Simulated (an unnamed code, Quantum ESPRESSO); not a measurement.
# AlPd in the L11 ordering: electron–phonon coupling with Quantum ESPRESSO, part 2 of 6

Each step names its level of theory.

So far. Step 2 (Tight relaxation): The largest force is now zero by symmetry and the largest stress component 0.0060 GPa. Step 3 (Ground state with pw.x): With these potentials, mesh and smearing the cell is at 0.090 GPa. The relaxed cell has a = 2.920, c = 12.199 Å (conventional setting).

The structure was built from a prototype and need not be the compound's stable phase.

## 4. Phonons and couplings with ph.x: Methfessel–Paxton smearing of 0.2 eV

Level of this step: DFT PBE, scalar-relativistic, plane waves, GBRV ultrasoft pseudopotentials (Quantum ESPRESSO).

ph.x gives each mode's frequency and linewidth; λ of a mode follows from Gaussian double-delta sums over the k mesh, here at four widths.

ph.in reads:

```
phonons and couplings
&inputph
   prefix = 'x'
   outdir = './tmp'
   tr2_ph = 1.0d-15
   fildyn = 'x.dyn'
   fildvscf = 'dvscf'
   ldisp = .true.
   nq1 = 2
   nq2 = 2
   nq3 = 2
   electron_phonon = 'simple'
   el_ph_ngauss = 0
   el_ph_sigma = 0.00734986
   el_ph_nsigma = 4
   alpha_mix(1) = 0.5
   amass(1) = 26.9815
   amass(2) = 106.42
/
```

On the command line:

```console
$ OMP_NUM_THREADS=1 mpirun -n 4 ph.x -nk 4 -in ph.in > ph.x.log
```

What it wrote:

```text
[banner, memory and clock lines left out]
Program PHONON v.7.5

     ./tmp/x.save/

     IMPORTANT: XC functional enforced from input :
     Exchange-correlation= PBE
                           (   1   4   3   4   0   0   0)
     Any further DFT definition will be discarded
     Please, verify this is what you really want

     G-vector sticks info

     negative rho (up, down):  7.909E-02 0.000E+00
     Reading collected, re-writing distributed wavefunctions in ./tmp/

     Dynamical matrices for ( 2, 2, 2)  uniform grid of q-points
     (   4 q-points):
       N         xq(1)         xq(2)         xq(3)
       1   0.000000000   0.000000000   0.000000000
       2   0.251190566   0.251190566  -0.814877864
       3   0.502381131  -0.563687299  -0.563687299
       4  -0.312496733  -0.312496733  -0.312496733

     Number and degeneracy of irreps per q-point
       N         xq(1)         xq(2)         xq(3)   N irreps
       1   0.000000000   0.000000000   0.000000000       4
        1   1   2   2
       2   0.251190566   0.251190566  -0.814877864       6
     No degeneracy
       3   0.502381131  -0.563687299  -0.563687299       6
     No degeneracy
       4  -0.312496733  -0.312496733  -0.312496733       4
        1   2   1   2

     Saving dvscf to file. Distribute only q points, not irreducible representations.

     Calculation of q =    0.0000000   0.0000000   0.0000000

     phonons and couplings

     bravais-lattice index     =            0
     lattice parameter (alat)  =       8.3184  a.u.
     unit-cell volume          =     202.5887 (a.u.)^3
     number of atoms/cell      =            2
     number of atomic types    =            2
     kinetic-energy cut-off    =      45.0000  Ry
     charge density cut-off    =     360.0000  Ry
     convergence threshold     =      1.0E-15
     beta                      =       0.5000
     number of iterations used =            4
     Exchange-correlation= PBE
                           (   1   4   3   4   0   0   0)

     celldm(1)=    8.31841  celldm(2)=    0.00000  celldm(3)=    0.00000
     celldm(4)=    0.00000  celldm(5)=    0.00000  celldm(6)=    0.00000

     crystal axes: (cart. coord. in units of alat)
               a(1) = (  0.8460  0.3770  0.3770 )
               a(2) = (  0.3770  0.8460  0.3770 )
               a(3) = (  0.3770  0.3770  0.8460 )

     reciprocal axes: (cart. coord. in units 2 pi/alat)
               b(1) = (  1.6298 -0.5024 -0.5024 )
               b(2) = ( -0.5024  1.6298 -0.5024 )
               b(3) = ( -0.5024 -0.5024  1.6298 )

     Atoms inside the unit cell:

     Cartesian axes

     site n.  atom      mass           positions (alat units)
        1  Al     26.9815   tau(    1) = (    0.00000    0.00000    0.00000  )
        2  Pd    106.4200   tau(    2) = (    0.80001    0.80001    0.80001  )

     Computing dynamical matrix for
                    q = (   0.0000000   0.0000000   0.0000000 )

     13 Sym.Ops. (with q -> -q+G )

     G cutoff =  630.9912  (  23405 G-vectors)     FFT grid: ( 54, 54, 54)
     G cutoff =  315.4956  (   8301 G-vectors)  smooth grid: ( 36, 36, 36)

     number of k points=    65  Methfessel-Paxton smearing, width (Ry)=  0.0147

     PseudoPot. # 1 for Al read from file:
     ./pseudo/Al.upf
     Pseudo is Ultrasoft + core correction, Zval =  3.0
     Using radial grid of  893 points,  3 beta functions with:
                l(1) =   0
                l(2) =   1
                l(3) =   2
     Q(r) pseudized with  8 coefficients,  rinner =    0.900   0.900   0.900
                                                       0.900   0.900

     PseudoPot. # 2 for Pd read from file:
     ./pseudo/Pd.upf
     Pseudo is Ultrasoft + core correction, Zval = 16.0
     Using radial grid of  887 points,  6 beta functions with:
                l(1) =   0
                l(2) =   0
                l(3) =   1
                l(4) =   1
                l(5) =   2
                l(6) =   2
     Q(r) pseudized with  8 coefficients,  rinner =    1.130   1.130   1.130
                                                       1.130   1.130

     Mode symmetry, D_3d (-3m)  point group:

     Atomic displacements:
     There are    4 irreducible representations

     Representation     1      1 modes -  To be done

     Representation     2      1 modes -  To be done

     Representation     3      2 modes -  To be done

     Representation     4      2 modes -  To be done

     Alpha used in Ewald sum =   2.8000

     negative rho (up, down):  7.909E-02 0.000E+00

     Representation #   1 mode #   1

     Self-consistent Calculation

     Pert. #  1: Fermi energy shift (Ry) =     0.0000E+00     0.0000E+00

      thresh= 1.000E-02 alpha_mix =  0.500 |ddv_scf|^2 =  5.334E-07

     Pert. #  1: Fermi energy shift (Ry) =     0.0000E+00     0.0000E+00

      thresh= 7.303E-05 alpha_mix =  0.500 |ddv_scf|^2 =  6.411E-08

     Pert. #  1: Fermi energy shift (Ry) =     0.0000E+00     0.0000E+00

      thresh= 2.532E-05 alpha_mix =  0.500 |ddv_scf|^2 =  6.175E-09

     Pert. #  1: Fermi energy shift (Ry) =     0.0000E+00     0.0000E+00

      thresh= 7.858E-06 alpha_mix =  0.500 |ddv_scf|^2 =  1.210E-11

     Pert. #  1: Fermi energy shift (Ry) =     0.0000E+00     0.0000E+00

      thresh= 3.479E-07 alpha_mix =  0.500 |ddv_scf|^2 =  1.139E-12

     Pert. #  1: Fermi energy shift (Ry) =     0.0000E+00     0.0000E+00

      thresh= 1.067E-07 alpha_mix =  0.500 |ddv_scf|^2 =  2.272E-14

     Pert. #  1: Fermi energy shift (Ry) =     0.0000E+00     0.0000E+00

      thresh= 1.507E-08 alpha_mix =  0.500 |ddv_scf|^2 =  2.178E-16

     End of self-consistent calculation

     Convergence has been achieved

     Representation #   2 mode #   2

     Self-consistent Calculation

     Pert. #  1: Fermi energy shift (Ry) =    -3.5293E-23     6.2693E-38

      thresh= 1.000E-02 alpha_mix =  0.500 |ddv_scf|^2 =  7.733E-05

     Pert. #  1: Fermi energy shift (Ry) =     1.1029E-24    -1.9592E-39

      thresh= 8.794E-04 alpha_mix =  0.500 |ddv_scf|^2 =  7.305E-06

     Pert. #  1: Fermi energy shift (Ry) =    -5.5145E-25     1.9592E-39

      thresh= 2.703E-04 alpha_mix =  0.500 |ddv_scf|^2 =  5.548E-08

     Pert. #  1: Fermi energy shift (Ry) =     3.4466E-26     1.5306E-41

      thresh= 2.355E-05 alpha_mix =  0.500 |ddv_scf|^2 =  4.540E-10

     Pert. #  1: Fermi energy shift (Ry) =     8.6165E-27     7.6530E-42

      thresh= 2.131E-06 alpha_mix =  0.500 |ddv_scf|^2 =  1.487E-11

     Pert. #  1: Fermi energy shift (Ry) =     8.6165E-27     9.5662E-43

      thresh= 3.856E-07 alpha_mix =  0.500 |ddv_scf|^2 =  7.485E-13

     Pert. #  1: Fermi energy shift (Ry) =     8.6165E-27     9.5662E-43

[...]
PseudoPot. # 2 for Pd read from file:
     ./pseudo/Pd.upf
     Pseudo is Ultrasoft + core correction, Zval = 16.0
     Using radial grid of  887 points,  6 beta functions with:
[...]
Q(r) pseudized with  8 coefficients,  rinner =    1.130   1.130   1.130
                                                       1.130   1.130

     atomic species   valence    mass     pseudopotential
     Al                3.00    26.98150     Al( 1.00)
     Pd               16.00   106.42000     Pd( 1.00)

     12 Sym. Ops., with inversion, found

   Cartesian axes

     site n.     atom                  positions (alat units)
         1        Al     tau(   1) = (   0.0000000   0.0000000   0.0000000  )
         2        Pd     tau(   2) = (   0.8000084   0.8000084   0.8000084  )

     number of k points=   130  Methfessel-Paxton smearing, width (Ry)=  0.0147

     Number of k-points >= 100: set verbosity='high' to print them.

     Dense  grid:    23405 G-vectors     FFT dimensions: (  54,  54,  54)

     Smooth grid:     8301 G-vectors     FFT dimensions: (  36,  36,  36)

     The potential is recalculated from file :
     ./tmp/_ph0/x.q_4/x.save/charge-density

     negative rho (up, down):  7.909E-02 0.000E+00
     Starting wfcs are   16 atomic +    3 random wfcs

     Band Structure Calculation
     Davidson diagonalization with overlap

     ethr =  5.26E-11,  avg # of iterations = 14.8

     End of band structure calculation

     Number of k-points >= 100: set verbosity='high' to print the bands.

     the Fermi energy is    14.0129 ev

     Writing config to output data dir ./tmp/_ph0/x.q_4/x.save/ :
     XML data file

     phonons and couplings

     bravais-lattice index     =            0
     lattice parameter (alat)  =       8.3184  a.u.
     unit-cell volume          =     202.5887 (a.u.)^3
     number of atoms/cell      =            2
     number of atomic types    =            2
     kinetic-energy cut-off    =      45.0000  Ry
     charge density cut-off    =     360.0000  Ry
     convergence threshold     =      1.0E-15
     beta                      =       0.5000
     number of iterations used =            4
     Exchange-correlation= PBE
                           (   1   4   3   4   0   0   0)

     celldm(1)=    8.31841  celldm(2)=    0.00000  celldm(3)=    0.00000
     celldm(4)=    0.00000  celldm(5)=    0.00000  celldm(6)=    0.00000

     crystal axes: (cart. coord. in units of alat)
               a(1) = (  0.8460  0.3770  0.3770 )
               a(2) = (  0.3770  0.8460  0.3770 )
               a(3) = (  0.3770  0.3770  0.8460 )

     reciprocal axes: (cart. coord. in units 2 pi/alat)
               b(1) = (  1.6298 -0.5024 -0.5024 )
               b(2) = ( -0.5024  1.6298 -0.5024 )
               b(3) = ( -0.5024 -0.5024  1.6298 )

     Atoms inside the unit cell:

     Cartesian axes

     site n.  atom      mass           positions (alat units)
        1  Al     26.9815   tau(    1) = (    0.00000    0.00000    0.00000  )
        2  Pd    106.4200   tau(    2) = (    0.80001    0.80001    0.80001  )

     Computing dynamical matrix for
                    q = (  -0.3124967  -0.3124967  -0.3124967 )

     13 Sym.Ops. (with q -> -q+G )

     G cutoff =  630.9912  (  23405 G-vectors)     FFT grid: ( 54, 54, 54)
     G cutoff =  315.4956  (   8301 G-vectors)  smooth grid: ( 36, 36, 36)

     number of k points=   130  Methfessel-Paxton smearing, width (Ry)=  0.0147

     PseudoPot. # 1 for Al read from file:
     ./pseudo/Al.upf
     Pseudo is Ultrasoft + core correction, Zval =  3.0
     Using radial grid of  893 points,  3 beta functions with:
[...]
l(2) =   1
                l(3) =   2
     Q(r) pseudized with  8 coefficients,  rinner =    0.900   0.900   0.900
                                                       0.900   0.900

     PseudoPot. # 2 for Pd read from file:
     ./pseudo/Pd.upf
     Pseudo is Ultrasoft + core correction, Zval = 16.0
     Using radial grid of  887 points,  6 beta functions with:
                l(1) =   0
                l(2) =   0
                l(3) =   1
                l(4) =   1
                l(5) =   2
                l(6) =   2
     Q(r) pseudized with  8 coefficients,  rinner =    1.130   1.130   1.130
                                                       1.130   1.130

     Mode symmetry, D_3d (-3m)  point group:

     Atomic displacements:
     There are    4 irreducible representations

     Representation     1      1 modes -  To be done

     Representation     2      2 modes -  To be done

     Representation     3      1 modes -  To be done

     Representation     4      2 modes -  To be done

     Alpha used in Ewald sum =   2.8000

     negative rho (up, down):  7.909E-02 0.000E+00

     Representation #   1 mode #   1

     Self-consistent Calculation

[...]
End of self-consistent calculation

     Convergence has been achieved

     Representation #   2 modes #   2   3

     Self-consistent Calculation

[...]
End of self-consistent calculation

     Convergence has been achieved

     Representation #   3 mode #   4

     Self-consistent Calculation

[...]
thresh= 4.359E-09 alpha_mix =  0.500 |ddv_scf|^2 =  1.504E-15

      thresh= 3.878E-09 alpha_mix =  0.500 |ddv_scf|^2 =  7.448E-18

     End of self-consistent calculation

     Convergence has been achieved

     Representation #   4 modes #   5   6

     Self-consistent Calculation

      thresh= 1.000E-02 alpha_mix =  0.500 |ddv_scf|^2 =  1.820E-08

      thresh= 1.349E-05 alpha_mix =  0.500 |ddv_scf|^2 =  4.155E-09

      thresh= 6.446E-06 alpha_mix =  0.500 |ddv_scf|^2 =  8.470E-12

      thresh= 2.910E-07 alpha_mix =  0.500 |ddv_scf|^2 =  7.867E-14

      thresh= 2.805E-08 alpha_mix =  0.500 |ddv_scf|^2 =  1.015E-14

      thresh= 1.007E-08 alpha_mix =  0.500 |ddv_scf|^2 =  3.490E-17

     End of self-consistent calculation

     Convergence has been achieved

     Number of q in the star =    1
     List of q in the star:
          1  -0.312496733  -0.312496733  -0.312496733

     Diagonalizing the dynamical matrix

     q = (   -0.312496733  -0.312496733  -0.312496733 )

 **************************************************************************
     freq (    1) =       1.651518 [THz] =      55.088715 [cm-1]
     freq (    2) =       1.651518 [THz] =      55.088715 [cm-1]
     freq (    3) =       4.148648 [THz] =     138.384013 [cm-1]
     freq (    4) =       4.781727 [THz] =     159.501247 [cm-1]
     freq (    5) =       4.781727 [THz] =     159.501247 [cm-1]
     freq (    6) =      10.205122 [THz] =     340.406234 [cm-1]
 **************************************************************************

     Mode symmetry, D_3d (-3m)  point group:

     freq (   1-   2) =         55.1  [cm-1]   --> E_g  L_3
     freq (   3-   3) =        138.4  [cm-1]   --> A_1g L_1
     freq (   4-   5) =        159.5  [cm-1]   --> E_u  L_3'
     freq (   6-   6) =        340.4  [cm-1]   --> A_2u L_2'

     Gaussian Broadening:   0.007 Ry, ngauss=   0
     DOS =  9.783517 states/spin/Ry/Unit Cell at Ef= 14.015429 eV
     double delta at Ef =625.056449
[...]
Gaussian Broadening:   0.015 Ry, ngauss=   0
     DOS =  6.789422 states/spin/Ry/Unit Cell at Ef= 13.992500 eV
     double delta at Ef =176.401572
[...]
Gaussian Broadening:   0.022 Ry, ngauss=   0
     DOS =  5.468295 states/spin/Ry/Unit Cell at Ef= 13.967533 eV
     double delta at Ef = 97.159956
[...]
lambda(    5)=  0.0019   gamma=    0.23 GHz
     lambda(    6)=  0.0286   gamma=   15.57 GHz

     Gaussian Broadening:   0.029 Ry, ngauss=   0
     DOS =  5.030637 states/spin/Ry/Unit Cell at Ef= 13.949760 eV
     double delta at Ef = 81.197085
     lambda(    1)=  0.7250   gamma=    9.50 GHz
     lambda(    2)=  0.7250   gamma=    9.50 GHz
     lambda(    3)=  0.0571   gamma=    4.72 GHz
     lambda(    4)=  0.0024   gamma=    0.27 GHz
     lambda(    5)=  0.0024   gamma=    0.27 GHz
     lambda(    6)=  0.0195   gamma=    9.75 GHz
```

Numbers from this step:

| Property | Result |
| --- | --- |
| highest frequency, solved or plainly interpolated | 340.4 cm⁻¹ |
| omega log against width | 11.13, 12.25, 12.41, 12.19 meV, at widths 0.1 to 0.4 eV |

As ph.x prints them, no sum rule imposed; at the zone centre the sum is no linewidth. Double-delta sums:

| q1 | q2 | q3 | star | mode | omega (meV) | lambda_q, sigma 0.1 eV | lambda_q, sigma 0.2 eV | lambda_q, sigma 0.3 eV | lambda_q, sigma 0.4 eV | half width at sigma 0.2 (meV) |
| --- | --- | --- | --- | --- | --- | --- | --- | --- | --- | --- |
| 0 | 0 | 0 | 1 | 1 | -0.5753 | 0 | 0 | 0 | 0 | 0 |
| 0 | 0 | 0 | 1 | 2 | -0.5753 | 0 | 0 | 0 | 0 | 0 |
| 0 | 0 | 0 | 1 | 3 | 0.5605 | 0 | 0 | 0 | 0 | 0 |
| 0 | 0 | 0 | 1 | 4 | 19.54 | 0 | 4.00e-4 | 0.005 | 0.0097 | 2.07e-4 |
| 0 | 0 | 0 | 1 | 5 | 19.54 | 0 | 4.00e-4 | 0.005 | 0.0097 | 2.07e-4 |
| 0 | 0 | 0 | 1 | 6 | 36.37 | 0 | 0 | 0 | 1.00e-4 | 0 |
| 0 | 0 | 0.5 | 3 | 1 | 13.61 | 0.0808 | 0.0755 | 0.0579 | 0.0488 | 0.02196 |
| 0 | 0 | 0.5 | 3 | 2 | 14.21 | 0.0965 | 0.0807 | 0.0626 | 0.0515 | 0.02556 |
| 0 | 0 | 0.5 | 3 | 3 | 23.96 | 0.0027 | 0.0067 | 0.0068 | 0.0077 | 0.006038 |
| 0 | 0 | 0.5 | 3 | 4 | 25.1 | 0.066 | 0.0379 | 0.0271 | 0.0238 | 0.03739 |
| 0 | 0 | 0.5 | 3 | 5 | 34.2 | 0.2203 | 0.1659 | 0.1294 | 0.1091 | 0.3042 |
| 0 | 0 | 0.5 | 3 | 6 | 35.99 | 0.057 | 0.0855 | 0.0798 | 0.077 | 0.1737 |
| 0 | 0.5 | 0.5 | 3 | 1 | 10.82 | 0.9213 | 0.5623 | 0.3439 | 0.2453 | 0.1032 |
| 0 | 0.5 | 0.5 | 3 | 2 | 13.19 | 0.1228 | 0.0703 | 0.0515 | 0.0449 | 0.01915 |
| 0 | 0.5 | 0.5 | 3 | 3 | 20.13 | 0.1818 | 0.111 | 0.0679 | 0.0486 | 0.07051 |
| 0 | 0.5 | 0.5 | 3 | 4 | 24.9 | 0.0189 | 0.0124 | 0.0089 | 0.0069 | 0.01203 |
| 0 | 0.5 | 0.5 | 3 | 5 | 33.48 | 0.0725 | 0.0443 | 0.0279 | 0.0218 | 0.07783 |
| 0 | 0.5 | 0.5 | 3 | 6 | 37.42 | 9.00e-4 | 7.00e-4 | 0.0032 | 0.0065 | 0.001572 |
| 0.5 | 0.5 | 0.5 | 1 | 1 | 6.83 | 2.244 | 1.016 | 0.7553 | 0.725 | 0.07428 |
| 0.5 | 0.5 | 0.5 | 1 | 2 | 6.83 | 2.244 | 1.016 | 0.7553 | 0.725 | 0.07428 |
| 0.5 | 0.5 | 0.5 | 1 | 3 | 17.16 | 0.37 | 0.1378 | 0.079 | 0.0571 | 0.06361 |
| 0.5 | 0.5 | 0.5 | 1 | 4 | 19.78 | 0.005 | 0.0019 | 0.0019 | 0.0024 | 0.001158 |
| 0.5 | 0.5 | 0.5 | 1 | 5 | 19.78 | 0.005 | 0.0019 | 0.0019 | 0.0024 | 0.001158 |
| 0.5 | 0.5 | 0.5 | 1 | 6 | 42.2 | 0.1475 | 0.0516 | 0.0286 | 0.0195 | 0.1441 |

Mean over the q mesh without its centre; few wavevectors enter, so none of the widths can be taken as converged. The coupling constant λ, lambda by Gaussian width:

| Gaussian width (eV) | coupling constant λ, lambda |
| --- | --- |
| 0.100 | 1.51 |
| 0.200 | 0.855 |
| 0.300 | 0.603 |
| 0.400 | 0.515 |

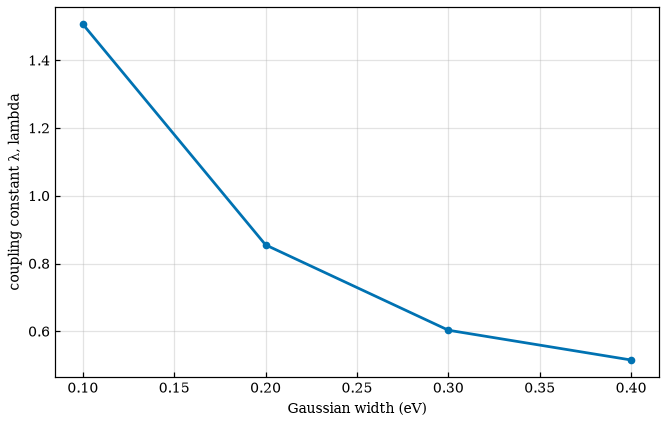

Coupling constant λ, lambda, plotted against Gaussian width.

λ runs from 1.51 at 0.1 eV to 0.515 at 0.4 eV.

(Part 2 of 6 ends here.)

[Logs are printed without paths, hosts, clocks, repeated set-up lines and the standing remarks that a program may print on its own settings, such as how far it seeks lower states.]

[Hosts, paths, dates, database ids (printed as entryN), source tags and the programs' standing remarks are cut or masked in the printed files.]
